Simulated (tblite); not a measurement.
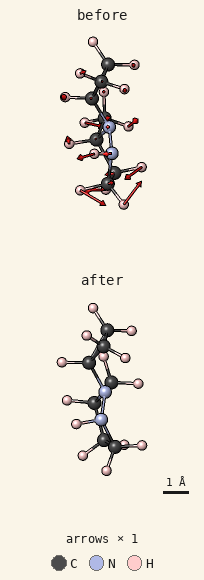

The structure of C7H14N2 before (top) and after (bottom) a relaxation, at one scale. The red arrows give the displacements, at their true length.

The picture is a ball-and-stick view, seen from a free direction.

Level of theory: tblite, GFN2-xTB geometry optimisation, gas phase. 

Question: What changed between the two?

Answer: Over 127 geometry steps the energy falls by 81.5 kJ/mol. An H atom moves most after the best rigid fit: 1.27 Å. Largest moves by element: H 1.27 Å, N 0.44 Å, C 0.43 Å. Among the contacts that change: C–C 1.478 → 1.545 Å, C–H 1.143 → 1.089 Å, N–N 1.385 → 1.427 Å, C–H 1.115 → 1.078 Å. Bond angles that change, for instance: N–C–H 114.1° → 107.2°, C–C–H 110.8° → 117.4°, N–N–H 115.8° → 109.8°. Among other motions, torsion angles change about C–C by about 70°, C–N by about 65°, C–C by about 45°. The run took 1.2 s on 1 thread of AMD EPYC 7B13, with other jobs on the host.
